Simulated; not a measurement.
# Molecular dynamics, with input and output: LiOs12 (part 1 of 5)

The run: molecular dynamics of LiOs12 (defect cell, 13 atoms in the cell). Method and program: DFT PBEsol, scalar-relativistic, plane waves, PAW, no spin polarisation.

It belongs to a series of runs on one base structure; here: dynamics from the last frame of the run before. Figures and captions count atoms from 1; the log counts them from 0 in places.

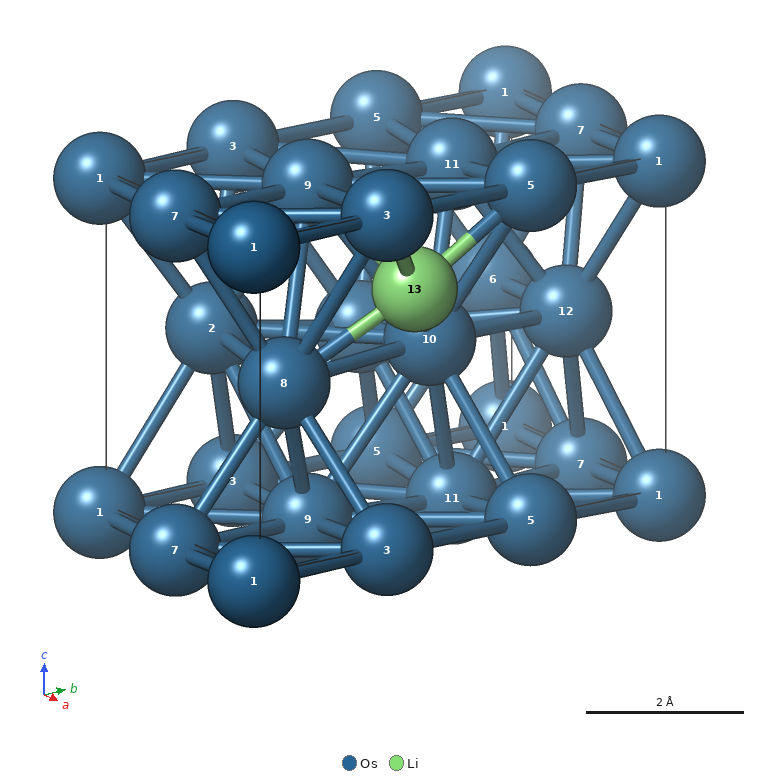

**Figure 1.** The structure as given in the input (ball-and-stick view of the cell of the calculation, seen slightly off an axis; atoms are numbered from 1 in the order of the input). An atom can appear more than once, as a periodic image.

Input:
```yaml
crystal:
  lattice:
    - [5.48, 0.0, 0.0]
    - [-4.11, 7.118729, 0.0]
    - [0.0, 0.0, 4.32646]
  atoms:
    - { symbol: Os, position: [-0.03024457, -0.00419131, -0.02740058] }
    - { symbol: Os, position: [0.12660104, 0.21264711, 0.50129513] }
    - { symbol: Os, position: [-0.00851733, 0.31638977, -0.01023404] }
    - { symbol: Os, position: [0.17382617, 0.56165387, 0.42449945] }
    - { symbol: Os, position: [-0.01069677, 0.67117912, -0.01271256] }
    - { symbol: Os, position: [0.15287254, 0.89548225, 0.47836485] }
    - { symbol: Os, position: [0.46852372, -0.00701191, -0.03650952] }
    - { symbol: Os, position: [0.62032224, 0.2034916, 0.44124203] }
    - { symbol: Os, position: [0.46224176, 0.32201054, -0.03034513] }
    - { symbol: Os, position: [0.63918086, 0.55535605, 0.48446504] }
    - { symbol: Os, position: [0.4903632, 0.66664585, -0.05020938] }
    - { symbol: Os, position: [0.65470329, 0.88546631, 0.48729722] }
    - { symbol: Li, position: [0.83778865, 0.44264565, 0.70508745] }
basis:
  ecutwfc: 420.0
kpoints:
  mp_grid: { grid: [3, 2, 3] }
hamiltonian:
  xc: pbesol
scf:
  occupations: { method: fermi_dirac, width: 0.15 }
  lower_state_search: "off"
md:
  timestep: 1.5
  n_steps: 300
  ensemble: nvt_nose_hoover
  temperature: 840.0
  initial_velocities: maxwell_boltzmann
  seed: 645919
  nose_hoover: { tau: 50.0, chain_length: 1 }
```

Hardware: 2 threads of Intel Xeon (Sapphire Rapids), 16 GiB of memory available, shared host.

Command:
```bash
dft run input.yaml --threads 2 --pin off --max-ram 5120MiB --backend cpu --events-out ev --progress --plain --runs-dir out
```

Log:
```
Warning: md: disabling space-group detection — thermal motion breaks the input geometry's symmetry, so no spatial operation reduces the k-mesh or symmetrises the density; time reversal is kept, so that k and −k are solved as one point where they differ and the mesh holds both, and exact exchange and, on two spinor components, a DFT+U term hold to it where the run has them: on two components no moment then forms, and a state that bears one, which a typed moment (crystal.atoms[].spin; refused beside efield: under a hybrid functional) reaches, can lie lower, under hf by electronvolts; crystal.symmetry.detect: false (a key that needs symmetry detection or time reversal refuses this as the deck is read) with time_reversal: false beside it drops time reversal too
band count auto-derived: 120 (N_el = 195.0; filled up to band 98; 117 by the electrons, moments and atoms)
Engine: dft, x86_64-unknown-linux-gnu
Pseudopotentials: kind: paw
Pseudopotential: Os, paw, valence charge 16, recommended cutoff 420 eV (normal), Os.paw
Pseudopotential: Li, paw, valence charge 3, recommended cutoff 420 eV (normal), Li.paw
Functional definition: PBEsol
  exchange = pbesol_x
  correlation = pbesol_c
Crystal: 13 atoms, lattice volume = 168.778 Å³
Basis set: ecut = 420 eV, 3299 PW (Γ), exchange–correlation on 80×120×60 points (8 copies of the dense FFT grid, shifted against one another)
Bands: 120, of which v1, the nominal top of the filled ones, is band 98 counted from 1 (97 counted from 0)
Symmetry: 1 space group operations
k-points: 10 of 18 (time reversal used)
Non-local potential: Os, projectors of the file, l = 0: 3, l = 1: 2, l = 2: 2, l = 3: 1
Non-local potential: Li, projectors of the file, l = 0: 3, l = 1: 2, l = 2: 1
PAW form: soft (Blöchl's): semilocal exchange-correlation on the pseudo side does not see the compensation charge
PAW frozen core: Os, regenerated for the run's functional, and the local potential with it (the file was generated under x = pbe(κ = 0.804, μ = 0.2195149727645171), c = pbe(β = 0.06672455060314922))
PAW one-centre angular grid: Os, 590 points (default); XC on 64 Gauss nodes
PAW one-centre angular grid: Li, 110 points (default); XC on 64 Gauss nodes
Initial density: superposition of atomic densities (neutral atoms: chi_scale 0, normalization atom), corrected by the library's trained network
Initial wavefunctions: pseudopotential atomic-orbital guess
Functional: x = pbesol(κ = 0.804, μ = 0.12345679012345678), c = pbesol(β = 0.046)
SCF iter   1: F=—  HF=-135209.077600 eV  |F-HF|=—  |Δ(HF+E_count)|=         —  Δρ=1.74e-2  dr2=8.53e-1  ethr=1.77e-3  ⟨swp⟩=5.2  Hψ=3998  notcnv=0
preconditioner: auto → Kerker (q_TF=auto, 2.795 Å⁻¹)  [metal: Δε(μ)=0.067 eV  Ē_g=6.686 eV  σ=0.150 eV  W_gap=0.11  n_scr=64 (ndim 8)  ℏωp=28.2 eV  f_vac=0.000  D(μ)=7.91/eV (n_scr^D=66)]
SCF iter   2: F=—  HF=-135209.031077 eV  |F-HF|=—  |Δ(HF+E_count)|=   4.65e-2  Δρ=9.64e-3  dr2=3.06e-1  ethr=4.38e-4  ⟨swp⟩=1.0  Hψ=1380  notcnv=0
SCF iter   3: F=—  HF=-135209.006206 eV  |F-HF|=—  |Δ(HF+E_count)|=   2.49e-2  Δρ=1.01e-3  dr2=6.87e-3  ethr=1.57e-4  ⟨swp⟩=1.0  Hψ=1196  notcnv=0
SCF iter   4: F=—  HF=-135209.005433 eV  |F-HF|=—  |Δ(HF+E_count)|=   7.73e-4  Δρ=2.56e-4  dr2=2.50e-4  ethr=3.52e-6  ⟨swp⟩=2.5  Hψ=1597  notcnv=0
SCF iter   5: F=—  HF=-135209.005420 eV  |F-HF|=—  |Δ(HF+E_count)|=   1.37e-5  Δρ=4.86e-5  dr2=1.21e-5  ethr=1.28e-7  ⟨swp⟩=2.2  Hψ=1679  notcnv=0
SCF iter   6: F=—  HF=-135209.005627 eV  |F-HF|=—  |Δ(HF+E_count)|=   2.08e-4  Δρ=1.03e-5  dr2=2.29e-7  ethr=6.19e-9  ⟨swp⟩=1.2  Hψ=1201  notcnv=0
SCF iter   7: F=—  HF=-135209.005627 eV  |F-HF|=—  |Δ(HF+E_count)|=   6.66e-8  Δρ=2.30e-6  dr2=1.41e-8  ethr=6.67e-12  ⟨swp⟩=5.0  Hψ=3834  notcnv=0
SCF iter   8: F=-135209.005627 eV  HF=-135209.005627 eV  |F-HF|=1.46e-10  |Δ(HF+E_count)|=   3.03e-9  Δρ=3.96e-7  dr2=2.11e-10  ethr=6.67e-12  ⟨swp⟩=3.9  Hψ=2867  notcnv=0
SCF 1 converged in 8 iterations: F = -135209.005627 eV  dr2 = 2.11e-10
  greatest PAW one-centre occupation: 1.003 electrons in one spin orbital (limit 2), on the Li atom at site 12 (counted from 0), in its partial waves of l = 0
md step     0: t =     0.00 fs  T =   840.0 K  F+E_penalty+E_count = -135209.00562713 eV  E_kin = 1.302941 eV  conserved = -135207.70268634 eV  (8 SCF iters)
Initial density: handed on by an earlier stage of this run
Initial wavefunctions: those handed on with the density
iter 1 solved again at ethr=4.04e-5 eV; its pass at ethr=3.10e-3 eV (dr2=7.87e-2 eV) is discarded
SCF iter   1: F=—  HF=-135209.031622 eV  |F-HF|=—  |Δ(HF+E_count)|=         —  Δρ=4.09e-3  dr2=7.93e-2  ethr=4.04e-5  ⟨swp⟩=1.0  Hψ=4225  notcnv=0
preconditioner: auto → Kerker (q_TF=auto, 2.795 Å⁻¹)  [metal: Δε(μ)=0.052 eV  Ē_g=6.665 eV  σ=0.150 eV  W_gap=0.09  n_scr=64 (ndim 8)  ℏωp=28.2 eV  f_vac=0.000  D(μ)=7.99/eV (n_scr^D=66)]
SCF iter   2: F=—  HF=-135209.025691 eV  |F-HF|=—  |Δ(HF+E_count)|=   5.93e-3  Δρ=2.28e-3  dr2=2.76e-2  ethr=4.04e-5  ⟨swp⟩=1.0  Hψ=1200  notcnv=0
SCF iter   3: F=—  HF=-135209.022348 eV  |F-HF|=—  |Δ(HF+E_count)|=   3.34e-3  Δρ=2.89e-4  dr2=4.11e-4  ethr=1.42e-5  ⟨swp⟩=1.0  Hψ=1200  notcnv=0
SCF iter   4: F=—  HF=-135209.022280 eV  |F-HF|=—  |Δ(HF+E_count)|=   6.78e-5  Δρ=6.49e-5  dr2=1.49e-5  ethr=2.11e-7  ⟨swp⟩=2.0  Hψ=1633  notcnv=0
SCF iter   5: F=—  HF=-135209.022522 eV  |F-HF|=—  |Δ(HF+E_count)|=   2.42e-4  Δρ=1.01e-5  dr2=6.67e-7  ethr=7.67e-9  ⟨swp⟩=2.5  Hψ=1641  notcnv=0
SCF iter   6: F=—  HF=-135209.022521 eV  |F-HF|=—  |Δ(HF+E_count)|=   6.15e-8  Δρ=2.61e-6  dr2=4.59e-8  ethr=3.42e-10  ⟨swp⟩=1.3  Hψ=1210  notcnv=0
SCF iter   7: F=-135209.022521 eV  HF=-135209.022521 eV  |F-HF|=1.05e-9  |Δ(HF+E_count)|=   6.98e-9  Δρ=5.32e-7  dr2=1.29e-9  ethr=6.67e-12  ⟨swp⟩=4.0  Hψ=3398  notcnv=0
SCF 2 converged in 7 iterations: F = -135209.022521 eV  dr2 = 1.29e-9
md step     1: t =     1.50 fs  T =   850.8 K  F+E_penalty+E_count = -135209.02252145 eV  E_kin = 1.319662 eV  conserved = -135207.70285555 eV  (7 SCF iters)
[... from here on the SCF iterations and repeated set-up lines of each step are left out, up to the last step ...]
SCF 3 converged in 7 iterations: F = -135209.002953 eV  dr2 = 1.19e-9
md step     2: t =     3.00 fs  T =   838.4 K  F+E_penalty+E_count = -135209.00295284 eV  E_kin = 1.300407 eV  conserved = -135207.70251648 eV  (7 SCF iters)
md step     3: t =     4.50 fs  T =   806.2 K  F+E_penalty+E_count = -135208.95223002 eV  E_kin = 1.250456 eV  conserved = -135207.70173059 eV  (7 SCF iters)
md step     4: t =     6.00 fs  T =   762.1 K  F+E_penalty+E_count = -135208.88272590 eV  E_kin = 1.182095 eV  conserved = -135207.70066479 eV  (7 SCF iters)
md step     5: t =     7.50 fs  T =   716.9 K  F+E_penalty+E_count = -135208.81122836 eV  E_kin = 1.111971 eV  conserved = -135207.69955501 eV  (4 SCF iters)
md step     6: t =     9.00 fs  T =   681.7 K  F+E_penalty+E_count = -135208.75521624 eV  E_kin = 1.057396 eV  conserved = -135207.69865138 eV  (3 SCF iters)
md step     7: t =    10.50 fs  T =   665.6 K  F+E_penalty+E_count = -135208.72891912 eV  E_kin = 1.032450 eV  conserved = -135207.69816293 eV  (3 SCF iters)
md step     8: t =    12.00 fs  T =   673.5 K  F+E_penalty+E_count = -135208.74001258 eV  E_kin = 1.044732 eV  conserved = -135207.69821620 eV  (4 SCF iters)
md step     9: t =    13.50 fs  T =   704.9 K  F+E_penalty+E_count = -135208.78762085 eV  E_kin = 1.093381 eV  conserved = -135207.69882832 eV  (4 SCF iters)
md step    10: t =    15.00 fs  T =   753.6 K  F+E_penalty+E_count = -135208.86207618 eV  E_kin = 1.168848 eV  conserved = -135207.69988924 eV  (6 SCF iters)
md step    11: t =    16.50 fs  T =   808.8 K  F+E_penalty+E_count = -135208.94668080 eV  E_kin = 1.254616 eV  conserved = -135207.70116684 eV  (4 SCF iters)
md step    12: t =    18.00 fs  T =   858.0 K  F+E_penalty+E_count = -135209.02135221 eV  E_kin = 1.330794 eV  conserved = -135207.70235149 eV  (3 SCF iters)
md step    13: t =    19.50 fs  T =   889.0 K  F+E_penalty+E_count = -135209.06744906 eV  E_kin = 1.378877 eV  conserved = -135207.70313987 eV  (4 SCF iters)
md step    14: t =    21.00 fs  T =   893.8 K  F+E_penalty+E_count = -135209.07250070 eV  E_kin = 1.386438 eV  conserved = -135207.70332691 eV  (4 SCF iters)
md step    15: t =    22.50 fs  T =   870.6 K  F+E_penalty+E_count = -135209.03343835 eV  E_kin = 1.350362 eV  conserved = -135207.70286187 eV  (3 SCF iters)
md step    16: t =    24.00 fs  T =   823.7 K  F+E_penalty+E_count = -135208.95741242 eV  E_kin = 1.277685 eV  conserved = -135207.70185664 eV  (4 SCF iters)
md step    17: t =    25.50 fs  T =   763.3 K  F+E_penalty+E_count = -135208.86008118 eV  E_kin = 1.183901 eV  conserved = -135207.70054998 eV  (5 SCF iters)
md step    18: t =    27.00 fs  T =   702.2 K  F+E_penalty+E_count = -135208.76188956 eV  E_kin = 1.089263 eV  conserved = -135207.69925160 eV  (3 SCF iters)
md step    19: t =    28.50 fs  T =   653.7 K  F+E_penalty+E_count = -135208.68319988 eV  E_kin = 1.013942 eV  conserved = -135207.69827538 eV  (4 SCF iters)
md step    20: t =    30.00 fs  T =   627.4 K  F+E_penalty+E_count = -135208.63935377 eV  E_kin = 0.973163 eV  conserved = -135207.69786041 eV  (6 SCF iters)
md step    21: t =    31.50 fs  T =   627.6 K  F+E_penalty+E_count = -135208.63691479 eV  E_kin = 0.973521 eV  conserved = -135207.69810019 eV  (3 SCF iters)
md step    22: t =    33.00 fs  T =   652.1 K  F+E_penalty+E_count = -135208.67217463 eV  E_kin = 1.011510 eV  conserved = -135207.69891426 eV  (3 SCF iters)
md step    23: t =    34.50 fs  T =   692.8 K  F+E_penalty+E_count = -135208.73233072 eV  E_kin = 1.074637 eV  conserved = -135207.70008410 eV  (4 SCF iters)
md step    24: t =    36.00 fs  T =   737.9 K  F+E_penalty+E_count = -135208.79882636 eV  E_kin = 1.144643 eV  conserved = -135207.70132665 eV  (4 SCF iters)
md step    25: t =    37.50 fs  T =   774.8 K  F+E_penalty+E_count = -135208.85176912 eV  E_kin = 1.201829 eV  conserved = -135207.70236587 eV  (4 SCF iters)
md step    26: t =    39.00 fs  T =   792.6 K  F+E_penalty+E_count = -135208.87433776 eV  E_kin = 1.229433 eV  conserved = -135207.70298032 eV  (3 SCF iters)
md step    27: t =    40.50 fs  T =   784.7 K  F+E_penalty+E_count = -135208.85635432 eV  E_kin = 1.217209 eV  conserved = -135207.70303758 eV  (4 SCF iters)
md step    28: t =    42.00 fs  T =   750.2 K  F+E_penalty+E_count = -135208.79643429 eV  E_kin = 1.163618 eV  conserved = -135207.70251870 eV  (3 SCF iters)
md step    29: t =    43.50 fs  T =   693.8 K  F+E_penalty+E_count = -135208.70230107 eV  E_kin = 1.076157 eV  conserved = -135207.70153168 eV  (4 SCF iters)
md step    30: t =    45.00 fs  T =   625.2 K  F+E_penalty+E_count = -135208.58913107 eV  E_kin = 0.969743 eV  conserved = -135207.70029017 eV  (7 SCF iters)
md step    31: t =    46.50 fs  T =   556.7 K  F+E_penalty+E_count = -135208.47623557 eV  E_kin = 0.863436 eV  conserved = -135207.69906273 eV  (4 SCF iters)
md step    32: t =    48.00 fs  T =   500.5 K  F+E_penalty+E_count = -135208.38282655 eV  E_kin = 0.776264 eV  conserved = -135207.69811441 eV  (3 SCF iters)
md step    33: t =    49.50 fs  T =   466.2 K  F+E_penalty+E_count = -135208.32384497 eV  E_kin = 0.723131 eV  conserved = -135207.69764506 eV  (3 SCF iters)
md step    34: t =    51.00 fs  T =   458.8 K  F+E_penalty+E_count = -135208.30678568 eV  E_kin = 0.711690 eV  conserved = -135207.69774606 eV  (3 SCF iters)
md step    35: t =    52.50 fs  T =   477.6 K  F+E_penalty+E_count = -135208.33019909 eV  E_kin = 0.740850 eV  conserved = -135207.69838272 eV  (3 SCF iters)
md step    36: t =    54.00 fs  T =   516.5 K  F+E_penalty+E_count = -135208.38415272 eV  E_kin = 0.801155 eV  conserved = -135207.69940300 eV  (3 SCF iters)
md step    37: t =    55.50 fs  T =   565.4 K  F+E_penalty+E_count = -135208.45252925 eV  E_kin = 0.876966 eV  conserved = -135207.70057124 eV  (3 SCF iters)
md step    38: t =    57.00 fs  T =   612.4 K  F+E_penalty+E_count = -135208.51662972 eV  E_kin = 0.949914 eV  conserved = -135207.70162479 eV  (4 SCF iters)
md step    39: t =    58.50 fs  T =   646.6 K  F+E_penalty+E_count = -135208.55928381 eV  E_kin = 1.002924 eV  conserved = -135207.70233071 eV  (3 SCF iters)
md step    40: t =    60.00 fs  T =   660.1 K  F+E_penalty+E_count = -135208.56856412 eV  E_kin = 1.023905 eV  conserved = -135207.70253498 eV  (7 SCF iters)
md step    41: t =    61.50 fs  T =   650.0 K  F+E_penalty+E_count = -135208.54028465 eV  E_kin = 1.008297 eV  conserved = -135207.70219727 eV  (4 SCF iters)
md step    42: t =    63.00 fs  T =   618.9 K  F+E_penalty+E_count = -135208.47875978 eV  E_kin = 0.959926 eV  conserved = -135207.70139415 eV  (4 SCF iters)
md step    43: t =    64.50 fs  T =   573.8 K  F+E_penalty+E_count = -135208.39571313 eV  E_kin = 0.890022 eV  conserved = -135207.70029996 eV  (4 SCF iters)
md step    44: t =    66.00 fs  T =   525.2 K  F+E_penalty+E_count = -135208.30765208 eV  E_kin = 0.814703 eV  conserved = -135207.69914519 eV  (4 SCF iters)
md step    45: t =    67.50 fs  T =   484.5 K  F+E_penalty+E_count = -135208.23233359 eV  E_kin = 0.751539 eV  conserved = -135207.69816345 eV  (3 SCF iters)
md step    46: t =    69.00 fs  T =   461.6 K  F+E_penalty+E_count = -135208.18510442 eV  E_kin = 0.715956 eV  conserved = -135207.69754177 eV  (3 SCF iters)
md step    47: t =    70.50 fs  T =   463.1 K  F+E_penalty+E_count = -135208.17590169 eV  E_kin = 0.718268 eV  conserved = -135207.69738182 eV  (4 SCF iters)
md step    48: t =    72.00 fs  T =   491.2 K  F+E_penalty+E_count = -135208.20753713 eV  E_kin = 0.761914 eV  conserved = -135207.69768420 eV  (4 SCF iters)
md step    49: t =    73.50 fs  T =   543.6 K  F+E_penalty+E_count = -135208.27552292 eV  E_kin = 0.843170 eV  conserved = -135207.69836225 eV  (3 SCF iters)
md step    50: t =    75.00 fs  T =   613.9 K  F+E_penalty+E_count = -135208.36926152 eV  E_kin = 0.952158 eV  conserved = -135207.69927905 eV  (6 SCF iters)
md step    51: t =    76.50 fs  T =   692.9 K  F+E_penalty+E_count = -135208.47410830 eV  E_kin = 1.074743 eV  conserved = -135207.70027878 eV  (3 SCF iters)
md step    52: t =    78.00 fs  T =   770.3 K  F+E_penalty+E_count = -135208.57381456 eV  E_kin = 1.194862 eV  conserved = -135207.70120435 eV  (3 SCF iters)
md step    53: t =    79.50 fs  T =   836.2 K  F+E_penalty+E_count = -135208.65307974 eV  E_kin = 1.297048 eV  conserved = -135207.70190028 eV  (4 SCF iters)
md step    54: t =    81.00 fs  T =   882.6 K  F+E_penalty+E_count = -135208.70012803 eV  E_kin = 1.369065 eV  conserved = -135207.70221832 eV  (4 SCF iters)
md step    55: t =    82.50 fs  T =   905.4 K  F+E_penalty+E_count = -135208.70911422 eV  E_kin = 1.404407 eV  conserved = -135207.70205159 eV  (4 SCF iters)
md step    56: t =    84.00 fs  T =   905.2 K  F+E_penalty+E_count = -135208.68184813 eV  E_kin = 1.404147 eV  conserved = -135207.70138040 eV  (3 SCF iters)
md step    57: t =    85.50 fs  T =   888.0 K  F+E_penalty+E_count = -135208.62813727 eV  E_kin = 1.377404 eV  conserved = -135207.70030629 eV  (4 SCF iters)
md step    58: t =    87.00 fs  T =   863.9 K  F+E_penalty+E_count = -135208.56425699 eV  E_kin = 1.339943 eV  conserved = -135207.69904650 eV  (4 SCF iters)
md step    59: t =    88.50 fs  T =   845.2 K  F+E_penalty+E_count = -135208.50962205 eV  E_kin = 1.310945 eV  conserved = -135207.69788416 eV  (4 SCF iters)
md step    60: t =    90.00 fs  T =   843.7 K  F+E_penalty+E_count = -135208.48236852 eV  E_kin = 1.308642 eV  conserved = -135207.69709660 eV  (6 SCF iters)
md step    61: t =    91.50 fs  T =   867.7 K  F+E_penalty+E_count = -135208.49498081 eV  E_kin = 1.345937 eV  conserved = -135207.69687752 eV  (4 SCF iters)
md step    62: t =    93.00 fs  T =   920.1 K  F+E_penalty+E_count = -135208.55114548 eV  E_kin = 1.427158 eV  conserved = -135207.69728301 eV  (4 SCF iters)
md step    63: t =    94.50 fs  T =   997.2 K  F+E_penalty+E_count = -135208.64468735 eV  E_kin = 1.546798 eV  conserved = -135207.69822241 eV  (4 SCF iters)
md step    64: t =    96.00 fs  T =  1089.9 K  F+E_penalty+E_count = -135208.76080347 eV  E_kin = 1.690523 eV  conserved = -135207.69948938 eV  (4 SCF iters)
```

The PBEsol dynamics run behind this (13 atoms in its input) took 12 min on 2 threads of Intel Xeon Platinum 8488C (Sapphire Rapids). The machine was shared with other jobs. The program was a development build.
